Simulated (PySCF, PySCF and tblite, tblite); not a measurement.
# C₅H₁₀OSi: a path driven as ring inversion, and NMR exchange, part 2 of 3

PySCF and tblite. Atoms count from 0. Earlier steps stand in the parts before.

### 12 Shieldings, saddle of leg 3: B3LYP/pcSseg-1

What the job is given:

```
{"job": {"kind": "nmr", "xc": "B3LYP", "basis": "pcSseg-1", "pop": false}, "charge": 0, "multiplicity": 1}
O     -1.777560     2.108269    -0.688524
C     -1.097517     1.211067    -0.253599
C      0.342319     1.428547     0.144145
C      1.278364     0.443419    -0.563495
C      1.308963    -0.909722     0.142794
Si    -0.453682    -1.532946     0.512174
C     -1.650860    -0.186728    -0.099113
H      0.607523     2.458791    -0.102720
H      0.429710     1.299017     1.225957
H      2.285018     0.868103    -0.592407
H      0.949697     0.318353    -1.597826
H      1.868407    -0.806253     1.074154
H      1.862519    -1.623707    -0.467218
H     -0.734518    -2.786741    -0.195473
H     -0.625661    -1.726494     1.958245
H     -2.511035    -0.105387     0.569094
H     -2.081686    -0.457587    -1.066189
```

Log:

```text
coarse grid: 14344 points
cycle   1  E = -561.0274322986  dE =  8.198e-01  |g| = 8.991e-01  |ddm| = 3.684e+00
cycle   2  E = -560.5285414465  dE =  4.989e-01  |g| = 1.815e+00  |ddm| = 2.918e+00
cycle   3  E = -561.1775308419  dE = -6.490e-01  |g| = 2.668e-01  |ddm| = 2.382e+00
cycle   4  E = -561.1926863711  dE = -1.516e-02  |g| = 8.294e-02  |ddm| = 2.777e-01
cycle   5  E = -561.1943032915  dE = -1.617e-03  |g| = 1.448e-02  |ddm| = 8.437e-02
cycle   6  E = -561.1943478748  dE = -4.458e-05  |g| = 5.423e-03  |ddm| = 1.686e-02
cycle   7  E = -561.1943544765  dE = -6.602e-06  |g| = 1.289e-03  |ddm| = 5.625e-03
final grid: 132896 points
cycle   8  E = -561.2577345097  dE = -3.178e-05  |g| = 7.892e-03  |ddm| = 2.418e-02
cycle   9  E = -561.2577012011  dE =  3.331e-05  |g| = 1.502e-02  |ddm| = 1.722e-02
cycle  10  E = -561.2577476307  dE = -4.643e-05  |g| = 2.286e-03  |ddm| = 1.250e-02
cycle  11  E = -561.2577486264  dE = -9.957e-07  |g| = 2.193e-04  |ddm| = 1.913e-03
cycle  12  E = -561.2577486371  dE = -1.070e-08  |g| = 7.025e-05  |ddm| = 3.117e-04
cycle  13  E = -561.2577486381  dE = -9.479e-10  |g| = 2.822e-05  |ddm| = 8.110e-05
converged SCF energy = -561.2577486381

GIAO shielding tensors (ppm)
atom      isotropic    diamagn.    paramagn.     s11        s22        s33       span
  0 O     -352.653     397.567    -750.220   -915.926   -439.639    297.606   1213.532
  1 C      -31.470     246.790    -278.260   -119.479    -71.004     96.073    215.552
  2 C      130.319     252.310    -121.991    120.856    124.426    145.676     24.820
  3 C      156.057     247.201     -91.144    143.276    159.992    164.902     21.626
  4 C      173.201     250.711     -77.510    156.975    173.833    188.795     31.821
  5 Si     385.611     879.507    -493.896    354.701    381.897    420.235     65.534
  6 C      161.945     255.987     -94.041    146.242    147.328    192.267     46.025
  7 H       29.309      30.758      -1.450     25.439     28.212     34.276      8.837
  8 H       29.853      31.844      -1.991     27.428     28.747     33.386      5.958
  9 H       29.537      30.012      -0.476     23.743     28.290     36.578     12.835
 10 H       30.304      31.764      -1.461     26.987     28.547     35.377      8.391
 11 H       30.760      30.792      -0.033     26.472     28.846     36.961     10.489
 12 H       30.749      29.936       0.813     26.163     28.227     37.856     11.694
 13 H       27.583      28.958      -1.376     24.127     25.613     33.008      8.881
 14 H       27.532      29.197      -1.665     24.156     25.591     32.849      8.693
 15 H       29.928      29.538       0.391     25.763     28.785     35.237      9.474
 16 H       29.856      30.570      -0.714     25.911     28.616     35.040      9.128
```

Run time: 20 s. Hardware: 1 thread of Intel Xeon Platinum 8559C, shared host; peak memory 0.85 GiB.

This run: HOMO -6.81 eV, LUMO -0.67 eV; dipole 2.81 D.

### 13 Single-point energy, saddle of leg 1: B3LYP/pcSseg-1

What the job is given:

```
{"job": {"kind": "sp", "xc": "B3LYP", "basis": "pcSseg-1", "pop": false}, "charge": 0, "multiplicity": 1}
O     -0.957371     2.105044     1.123592
C     -0.847470     1.243521     0.285722
C      0.269761     1.227386    -0.731632
C      1.465865     0.491881    -0.107336
C      1.162898    -0.949206     0.343322
Si    -0.636800    -1.527450     0.093429
C     -1.729382     0.039550     0.207359
H     -0.047390     0.718713    -1.642714
H      0.570752     2.249055    -0.969241
H      1.802368     1.077912     0.750232
H      2.278160     0.489947    -0.837125
H      1.401016    -1.042294     1.403979
H      1.835002    -1.638794    -0.167873
H     -0.807961    -2.137099    -1.233587
H     -1.017675    -2.489233     1.130660
H     -2.415964     0.025077     1.052570
H     -2.325809     0.115989    -0.701355
```

Log:

```text
coarse grid: 14344 points
cycle   1  E = -561.0289938359  dE =  8.221e-01  |g| = 8.916e-01  |ddm| = 3.695e+00
cycle   2  E = -560.5269836240  dE =  5.020e-01  |g| = 1.808e+00  |ddm| = 3.062e+00
cycle   3  E = -561.1768986371  dE = -6.499e-01  |g| = 2.637e-01  |ddm| = 2.516e+00
cycle   4  E = -561.1916079689  dE = -1.471e-02  |g| = 8.366e-02  |ddm| = 2.742e-01
cycle   5  E = -561.1932416301  dE = -1.634e-03  |g| = 1.549e-02  |ddm| = 8.353e-02
cycle   6  E = -561.1932931929  dE = -5.156e-05  |g| = 5.706e-03  |ddm| = 1.974e-02
cycle   7  E = -561.1933004191  dE = -7.226e-06  |g| = 1.343e-03  |ddm| = 5.327e-03
final grid: 132896 points
cycle   8  E = -561.2568513765  dE = -2.835e-05  |g| = 8.269e-03  |ddm| = 2.591e-02
cycle   9  E = -561.2568113521  dE =  4.002e-05  |g| = 1.642e-02  |ddm| = 1.859e-02
cycle  10  E = -561.2568655622  dE = -5.421e-05  |g| = 2.083e-03  |ddm| = 1.347e-02
cycle  11  E = -561.2568664191  dE = -8.569e-07  |g| = 2.099e-04  |ddm| = 1.837e-03
cycle  12  E = -561.2568664289  dE = -9.844e-09  |g| = 7.163e-05  |ddm| = 3.026e-04
cycle  13  E = -561.2568664299  dE = -1.038e-09  |g| = 2.749e-05  |ddm| = 8.246e-05
cycle  14  E = -561.2568664301  dE = -1.861e-10  |g| = 3.844e-06  |ddm| = 2.612e-05
converged SCF energy = -561.2568664301
```

Run time: 11 s. Hardware: 1 thread of Intel Xeon Platinum 8559C, shared host; peak memory 0.65 GiB.

This run: HOMO -6.77 eV, LUMO -0.60 eV; dipole 2.85 D.

Single-point energy, minimum 1: B3LYP/pcSseg-1:

What the job is given:

```
{"job": {"kind": "sp", "xc": "B3LYP", "basis": "pcSseg-1", "pop": false}, "charge": 0, "multiplicity": 1}
O     -0.880902     1.965627     1.295370
C     -0.810365     1.191818     0.372789
C      0.260109     1.267632    -0.693420
C      1.472067     0.411114    -0.274435
C      1.093824    -0.857967     0.500262
Si    -0.608453    -1.545532     0.009008
C     -1.712548     0.008546     0.205391
H     -0.144873     0.891404    -1.633727
H      0.578916     2.301805    -0.829934
H      2.136671     1.018148     0.343567
H      2.022399     0.139744    -1.177556
H      1.043867    -0.614407     1.564484
H      1.889607    -1.594522     0.393050
H     -0.629709    -2.018045    -1.381615
H     -1.039788    -2.613909     0.912080
H     -2.396821    -0.058604     1.050022
H     -2.308576     0.150159    -0.695000
```

Log:

```text
coarse grid: 14344 points
cycle   1  E = -561.0291191002  dE =  8.251e-01  |g| = 8.920e-01  |ddm| = 3.702e+00
cycle   2  E = -560.5269395179  dE =  5.022e-01  |g| = 1.807e+00  |ddm| = 3.100e+00
cycle   3  E = -561.1774981590  dE = -6.506e-01  |g| = 2.633e-01  |ddm| = 2.553e+00
cycle   4  E = -561.1920776945  dE = -1.458e-02  |g| = 8.557e-02  |ddm| = 2.780e-01
cycle   5  E = -561.1937827109  dE = -1.705e-03  |g| = 1.592e-02  |ddm| = 8.617e-02
cycle   6  E = -561.1938381348  dE = -5.542e-05  |g| = 5.719e-03  |ddm| = 2.070e-02
cycle   7  E = -561.1938452404  dE = -7.106e-06  |g| = 1.385e-03  |ddm| = 5.050e-03
final grid: 132896 points
cycle   8  E = -561.2575520048  dE = -2.921e-05  |g| = 8.406e-03  |ddm| = 2.490e-02
cycle   9  E = -561.2575119467  dE =  4.006e-05  |g| = 1.643e-02  |ddm| = 1.896e-02
cycle  10  E = -561.2575668191  dE = -5.487e-05  |g| = 2.234e-03  |ddm| = 1.363e-02
cycle  11  E = -561.2575677944  dE = -9.753e-07  |g| = 2.168e-04  |ddm| = 1.991e-03
cycle  12  E = -561.2575678047  dE = -1.022e-08  |g| = 7.294e-05  |ddm| = 3.031e-04
cycle  13  E = -561.2575678057  dE = -1.058e-09  |g| = 2.825e-05  |ddm| = 8.482e-05
cycle  14  E = -561.2575678059  dE = -1.942e-10  |g| = 3.934e-06  |ddm| = 2.605e-05
converged SCF energy = -561.2575678059
```

It took 12 s on 1 thread of Intel Xeon Platinum 8559C, shared host; peak memory 0.62 GiB.

Key values: HOMO -6.76 eV, LUMO -0.61 eV; dipole 2.85 D.

### 14 Single-point energy, saddle of leg 2: B3LYP/pcSseg-1

What the job is given:

```
{"job": {"kind": "sp", "xc": "B3LYP", "basis": "pcSseg-1", "pop": false}, "charge": 0, "multiplicity": 1}
O     -0.982869     1.786817     1.427534
C     -0.838286     1.134376     0.422441
C      0.289730     1.382511    -0.559274
C      1.432065     0.347852    -0.410975
C      1.100965    -0.820396     0.522075
Si    -0.590181    -1.586377     0.121306
C     -1.705527    -0.027340     0.061878
H     -0.118781     1.334964    -1.569570
H      0.677917     2.388016    -0.391829
H      2.322097     0.854675    -0.032219
H      1.682240    -0.047326    -1.397508
H      1.077765    -0.452272     1.550471
H      1.910809    -1.548516     0.470945
H     -0.587802    -2.245286    -1.190756
H     -1.028048    -2.512305     1.166562
H     -2.543766    -0.094231     0.752810
H     -2.098327     0.104838    -0.943892
```

Log:

```text
coarse grid: 14344 points
cycle   1  E = -561.0285282057  dE =  8.183e-01  |g| = 8.936e-01  |ddm| = 3.711e+00
cycle   2  E = -560.5371123767  dE =  4.914e-01  |g| = 1.795e+00  |ddm| = 3.119e+00
cycle   3  E = -561.1777212131  dE = -6.406e-01  |g| = 2.615e-01  |ddm| = 2.560e+00
cycle   4  E = -561.1921306802  dE = -1.441e-02  |g| = 8.403e-02  |ddm| = 2.736e-01
cycle   5  E = -561.1937777692  dE = -1.647e-03  |g| = 1.555e-02  |ddm| = 8.251e-02
cycle   6  E = -561.1938302849  dE = -5.252e-05  |g| = 5.511e-03  |ddm| = 1.948e-02
cycle   7  E = -561.1938369057  dE = -6.621e-06  |g| = 1.349e-03  |ddm| = 4.959e-03
final grid: 132896 points
cycle   8  E = -561.2572455322  dE = -3.257e-05  |g| = 8.082e-03  |ddm| = 2.812e-02
cycle   9  E = -561.2572108472  dE =  3.468e-05  |g| = 1.537e-02  |ddm| = 1.761e-02
cycle  10  E = -561.2572592206  dE = -4.837e-05  |g| = 2.284e-03  |ddm| = 1.291e-02
cycle  11  E = -561.2572602187  dE = -9.981e-07  |g| = 2.424e-04  |ddm| = 2.019e-03
cycle  12  E = -561.2572602327  dE = -1.399e-08  |g| = 7.095e-05  |ddm| = 3.428e-04
cycle  13  E = -561.2572602337  dE = -1.021e-09  |g| = 2.867e-05  |ddm| = 8.432e-05
cycle  14  E = -561.2572602339  dE = -2.042e-10  |g| = 4.546e-06  |ddm| = 2.738e-05
converged SCF energy = -561.2572602339
```

Run time: 12 s. Hardware: 1 thread of Intel Xeon Platinum 8559C, shared host; peak memory 0.65 GiB.

Key values: HOMO -6.75 eV, LUMO -0.65 eV; dipole 2.93 D.

Single-point energy, minimum 2: B3LYP/pcSseg-1:

What the job is given:

```
{"job": {"kind": "sp", "xc": "B3LYP", "basis": "pcSseg-1", "pop": false}, "charge": 0, "multiplicity": 1}
O     -1.638431     1.789068     1.106614
C     -1.037486     1.119960     0.298243
C      0.368835     1.489137    -0.136380
C      1.230116     0.330627    -0.634300
C      1.208184    -0.850514     0.339465
Si    -0.556703    -1.560195     0.459855
C     -1.588039    -0.131331    -0.289821
H      0.273921     2.244543    -0.922740
H      0.849729     1.979563     0.714122
H      2.254836     0.692163    -0.757536
H      0.887513    -0.000068    -1.617217
H      1.552723    -0.506642     1.316147
H      1.922392    -1.604311     0.007903
H     -0.733026    -2.746821    -0.384743
H     -0.950079    -1.829381     1.842486
H     -2.647400    -0.218266    -0.059780
H     -1.457893    -0.131449    -1.370114
```

Log:

```text
coarse grid: 14344 points
cycle   1  E = -561.0297115442  dE =  8.342e-01  |g| = 9.033e-01  |ddm| = 3.706e+00
cycle   2  E = -560.5223755751  dE =  5.073e-01  |g| = 1.818e+00  |ddm| = 3.263e+00
cycle   3  E = -561.1818510507  dE = -6.595e-01  |g| = 2.706e-01  |ddm| = 2.695e+00
cycle   4  E = -561.1973509227  dE = -1.550e-02  |g| = 8.457e-02  |ddm| = 2.842e-01
cycle   5  E = -561.1990380651  dE = -1.687e-03  |g| = 1.456e-02  |ddm| = 8.461e-02
cycle   6  E = -561.1990830844  dE = -4.502e-05  |g| = 5.296e-03  |ddm| = 1.726e-02
cycle   7  E = -561.1990892903  dE = -6.206e-06  |g| = 1.308e-03  |ddm| = 5.419e-03
final grid: 132896 points
cycle   8  E = -561.2627449689  dE = -3.842e-05  |g| = 8.220e-03  |ddm| = 2.918e-02
cycle   9  E = -561.2627082842  dE =  3.668e-05  |g| = 1.579e-02  |ddm| = 1.822e-02
cycle  10  E = -561.2627590096  dE = -5.073e-05  |g| = 2.280e-03  |ddm| = 1.348e-02
cycle  11  E = -561.2627600115  dE = -1.002e-06  |g| = 2.733e-04  |ddm| = 2.131e-03
cycle  12  E = -561.2627600289  dE = -1.739e-08  |g| = 6.884e-05  |ddm| = 3.701e-04
cycle  13  E = -561.2627600298  dE = -9.251e-10  |g| = 2.900e-05  |ddm| = 8.832e-05
converged SCF energy = -561.2627600298
```

Wall time 10 s (1 thread of Intel Xeon Platinum 8559C, shared host); peak memory 0.65 GiB.

Key values: HOMO -6.72 eV, LUMO -0.65 eV; dipole 3.28 D.

### 15 The path in numbers

What the job is given:

```
{"job": {"smiles": "O=C1CCC[SiH2]C1", "charge": 0, "mult": 1, "motion": "ring", "what": "6-membered ring", "atoms": [1, 2, 3, 4, 5, 6], "ring": [1, 2, 3, 4, 5, 6], "study": "path", "level": {"kind": "nmr", "xc": "B3LYP", "basis": "pcSseg-1"}, "fields": [60, 80, 300], "first": 3, "seed": 31, "kind": "path"}, "charge": 0, "multiplicity": 1}
O     -1.291093     2.009477     1.035949
C     -0.940242     1.218280     0.192786
C      0.369650     1.361073    -0.553384
C      1.420363     0.442216     0.085560
C      1.109182    -1.037739    -0.136524
Si    -0.620358    -1.481543     0.521836
C     -1.689588    -0.030725    -0.122437
H      0.243791     1.096499    -1.604467
H      0.704951     2.397189    -0.481893
H      1.466730     0.654262     1.156254
H      2.398670     0.681967    -0.339933
H      1.879670    -1.639330     0.346446
H      1.174048    -1.256087    -1.204966
H     -1.110634    -2.743989    -0.038979
H     -0.637357    -1.513848     1.985893
H     -2.671119    -0.012298     0.346830
H     -1.813663    -0.133371    -1.198882
```

Log:

```text
stationary points (kcal/mol above the start)
  n  kind          group   xTB      DFT    lowest mode
  0  minimum      C1       0.00     0.00      97.0
  1  saddle       C1       4.51     5.08    -101.6
  2  intermediate C1       3.98     4.40      77.7
  3  saddle       C1       4.35     4.68     -87.3
  4  intermediate C1       1.14     1.24      60.9
  5  saddle       C1       4.60     4.69     -97.3
  6  minimum      C1       0.00     0.00      96.9

GFN2-xTB energies: T/K, barrier G, reaction G (kcal/mol), k forward, k back (1/s)
 150.00     4.36     0.00    1.1e+06   1.11e+06
 200.00     4.43     0.00   4.58e+07   4.61e+07
 250.00     4.52     0.00   4.34e+08   4.37e+08
 298.15     4.62     0.00   1.87e+09   1.88e+09
 350.00     4.74     0.00   5.77e+09   5.79e+09
 400.00     4.87     0.00    1.3e+10    1.3e+10
 500.00     5.17     0.00   4.06e+10   4.07e+10

B3LYP/pcSseg-1 + D3(BJ) energies: T/K, barrier G, reaction G (kcal/mol), k forward, k back (1/s)
 150.00     4.94     0.00   2.65e+05   2.66e+05
 200.00     5.00     0.00   1.67e+07   1.67e+07
 250.00     5.09     0.00   1.99e+08      2e+08
 298.15     5.19     0.00   9.87e+08    9.9e+08
 350.00     5.31     0.00   3.38e+09   3.39e+09
 400.00     5.44     0.00   8.19e+09   8.21e+09
 500.00     5.74     0.00   2.83e+10   2.83e+10
```

Barriers by level (kcal/mol; entropies in cal/(mol K)). Zero-point and thermal terms come from xTB in every row. ΔG‡ leaves symmetry out; the rate counts equivalent paths (a factor of 2) and all 3 saddles; effective ΔG‡, where given, is the barrier that would give that rate by Eyring's equation alone:

| level | ΔE‡ | with zero-point | ΔH‡ | ΔS‡ | ΔG‡ (298 K) | ΔE of reaction | k at 298 K (1/s) | effective ΔG‡ |
| --- | --- | --- | --- | --- | --- | --- | --- | --- |
| GFN2-xTB | 4.51 | 4.30 | 3.94 | -2.3 | 4.62 | 0.00 | 1.9e+09 | 4.80 |
| B3LYP/pcSseg-1 + D3(BJ) | 5.08 | 4.87 | 4.51 | -2.3 | 5.19 | 0.00 | 9.9e+08 | 5.18 |

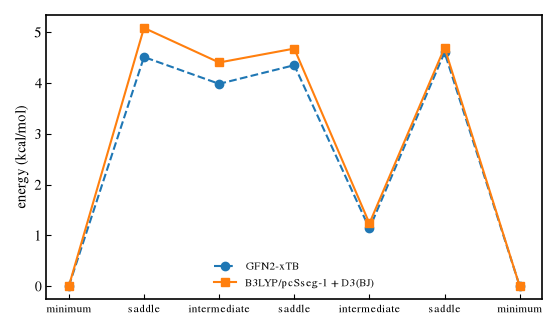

The xTB stationary points, at both levels.

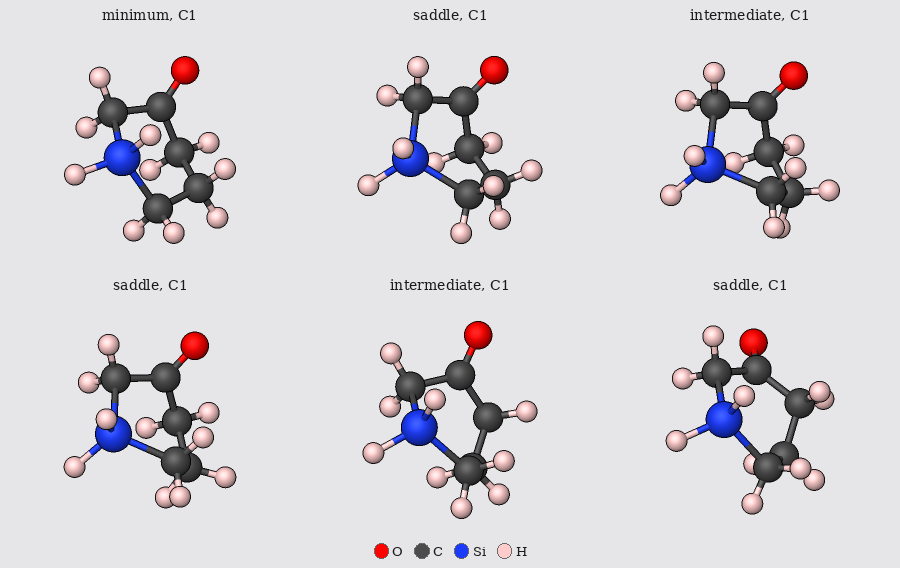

The stationary points in order.

Sites that the driver pairs across this motion, and where their lines would merge (no couplings; faster rotations or exchange between molecules can average them sooner):

| nucleus | sites: shielding (ppm) | proton frequency (MHz) | spread (Hz) | coalescence (K) | lines at 298 K |
| --- | --- | --- | --- | --- | --- |
| 1H | H9: 29.96; H10: 29.41 | 60 | 34 | 100 | 1 |
| 1H | H9: 29.96; H10: 29.41 | 80 | 45 | 102 | 1 |
| 1H | H9: 29.96; H10: 29.41 | 300 | 167 | 108 | 1 |
| 1H | H13: 27.28; H14: 27.61 | 60 | 20 | 98 | 1 |
| 1H | H13: 27.28; H14: 27.61 | 80 | 26 | 100 | 1 |
| 1H | H13: 27.28; H14: 27.61 | 300 | 99 | 105 | 1 |
| 1H | H15: 29.78; H16: 29.54 | 60 | 15 | 97 | 1 |
| 1H | H15: 29.78; H16: 29.54 | 80 | 20 | 98 | 1 |
| 1H | H15: 29.78; H16: 29.54 | 300 | 74 | 104 | 1 |
| 1H | H11: 30.79; H12: 30.91 | 60 | 7 | 94 | 1 |
| 1H | H11: 30.79; H12: 30.91 | 80 | 10 | 96 | 1 |
| 1H | H11: 30.79; H12: 30.91 | 300 | 36 | 101 | 1 |

### 16 Shieldings, start: B3LYP/pcSseg-1

What the job is given:

```
{"job": {"kind": "nmr", "xc": "B3LYP", "basis": "pcSseg-1", "grid": 0, "pop": false}, "charge": 0, "multiplicity": 1}
O     -1.291093     2.009477     1.035949
C     -0.940242     1.218280     0.192786
C      0.369650     1.361073    -0.553384
C      1.420363     0.442216     0.085560
C      1.109182    -1.037739    -0.136524
Si    -0.620358    -1.481543     0.521836
C     -1.689588    -0.030725    -0.122437
H      0.243791     1.096499    -1.604467
H      0.704951     2.397189    -0.481893
H      1.466730     0.654262     1.156254
H      2.398670     0.681967    -0.339933
H      1.879670    -1.639330     0.346446
H      1.174048    -1.256087    -1.204966
H     -1.110634    -2.743989    -0.038979
H     -0.637357    -1.513848     1.985893
H     -2.671119    -0.012298     0.346830
H     -1.813663    -0.133371    -1.198882
```

Log:

```text
final grid: 14344 points
cycle   1  E = -561.0343650489  dE =  8.287e-01  |g| = 8.959e-01  |ddm| = 3.683e+00
cycle   2  E = -560.5361439628  dE =  4.982e-01  |g| = 1.804e+00  |ddm| = 3.067e+00
cycle   3  E = -561.1841226293  dE = -6.480e-01  |g| = 2.668e-01  |ddm| = 2.516e+00
cycle   4  E = -561.1991983828  dE = -1.508e-02  |g| = 8.362e-02  |ddm| = 2.759e-01
cycle   5  E = -561.2008395403  dE = -1.641e-03  |g| = 1.494e-02  |ddm| = 8.251e-02
cycle   6  E = -561.2008867445  dE = -4.720e-05  |g| = 5.528e-03  |ddm| = 1.765e-02
cycle   7  E = -561.2008935866  dE = -6.842e-06  |g| = 1.324e-03  |ddm| = 5.371e-03
cycle   8  E = -561.2008939613  dE = -3.747e-07  |g| = 3.402e-04  |ddm| = 1.608e-03
cycle   9  E = -561.2008939853  dE = -2.399e-08  |g| = 9.974e-05  |ddm| = 4.858e-04
cycle  10  E = -561.2008939876  dE = -2.280e-09  |g| = 2.467e-05  |ddm| = 1.087e-04
cycle  11  E = -561.2008939877  dE = -1.344e-10  |g| = 7.895e-06  |ddm| = 3.232e-05
converged SCF energy = -561.2008939877

GIAO shielding tensors (ppm)
atom      isotropic    diamagn.    paramagn.     s11        s22        s33       span
  0 O     -323.250     398.983    -722.233   -876.477   -397.931    304.660   1181.137
  1 C      -32.214     249.138    -281.352   -117.686    -78.934     99.979    217.665
  2 C      132.533     252.496    -119.963    117.870    126.667    153.063     35.194
  3 C      148.608     247.604     -98.996    132.612    153.477    159.734     27.123
  4 C      168.540     251.229     -82.689    153.604    173.188    178.829     25.226
  5 Si     365.392     879.682    -514.290    321.963    365.881    408.333     86.370
  6 C      146.623     256.307    -109.684    121.044    131.464    187.360     66.317
  7 H       29.576      32.503      -2.927     27.021     29.001     32.706      5.685
  8 H       29.566      30.684      -1.117     26.305     27.663     34.731      8.426
  9 H       29.941      31.577      -1.636     26.393     28.561     34.871      8.478
 10 H       29.387      30.035      -0.648     23.737     28.229     36.194     12.457
 11 H       30.774      29.784       0.990     26.399     28.217     37.708     11.309
 12 H       30.899      31.453      -0.554     27.182     28.966     36.547      9.365
 13 H       27.279      28.795      -1.517     24.152     24.965     32.719      8.567
 14 H       27.596      29.309      -1.712     24.384     25.637     32.768      8.384
 15 H       29.763      30.159      -0.396     26.628     27.477     35.183      8.555
 16 H       29.516      31.649      -2.133     26.633     28.636     33.280      6.647
```

Wall time 11 s (1 thread of Intel Xeon Platinum 8559C, shared host); peak memory 0.82 GiB.

In short: HOMO -6.74 eV, LUMO -0.69 eV; dipole 3.27 D.

The input is unsound on purpose (integration grid far too coarse), so these values are not to be used.

[end of part 2 of 3]
